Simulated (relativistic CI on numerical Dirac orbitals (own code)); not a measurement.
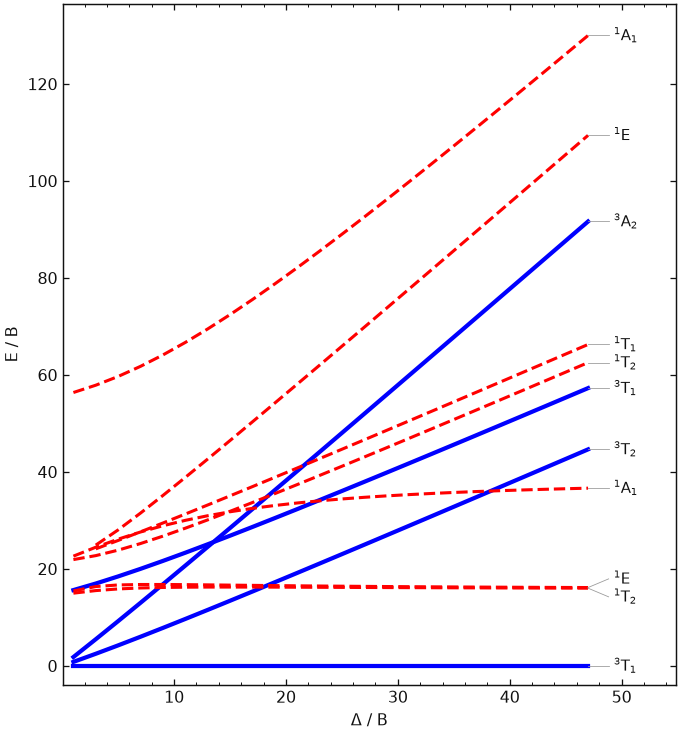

Energies of the terms of d² in an octahedral field as Δ is swept, with B = 1,100 cm⁻¹, C = 5,300 cm⁻¹. Parametric ligand-field model of a d shell (Racah B and C, crystal field, no spin-orbit coupling), computed by exact diagonalisation. Parity subscripts are left off.

> What does the diagram show?

The ground term is ³T₁ over the whole range. At Δ/B = 23.0 the lowest spin-allowed transitions from ³T₁ go to ³T₂ at 23,200 cm⁻¹ (431 nm), ³T₁ at 37,600 cm⁻¹ (266 nm) and ³A₂ at 48,500 cm⁻¹ (206 nm).
